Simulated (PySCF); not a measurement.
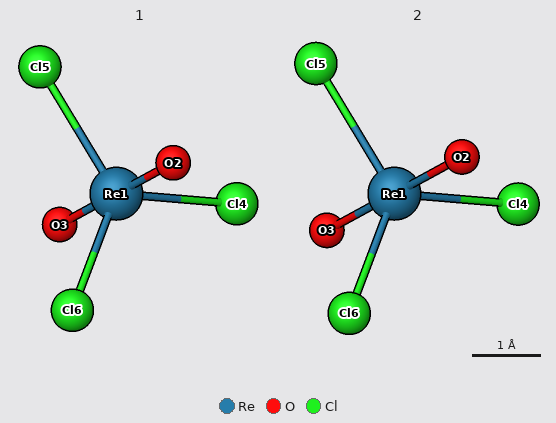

Two geometries of ReO$_{2}$Cl$_{3}$, drawn at one scale. One is the start of a relaxation, the other its converged end. A ball-and-stick model, seen at a tilt.

Method: RKS r2SCAN, Re def2-SVP with ECP60, O def2-SVP, Cl def2-SVP; non-relativistic Hamiltonian with scalar-relativistic core potentials; density fitting (PySCF). (symmetry kept (D3h))

Q: Which one is relaxed?

A: Structure 2 is the relaxed one. The energy falls by 176.1 kcal/mol in 6 geometry steps. Largest force component: 35 eV/Å at the start, 0.0047 eV/Å at the end. The largest moves after the best rigid fit, 0.28 Å, are those of O2 and O3. Largest moves by element: O 0.28 Å, Cl 0.06 Å. Re stays in place. Some distances before and after: Re1–O2 1.480 → 1.761 Å, Re1–Cl4 2.195 → 2.253 Å.

The PySCF run behind this (6 atoms in its input) needed 38 s of wall time on 2 threads of Arm Neoverse V1. The host was shared, so the time is rough.
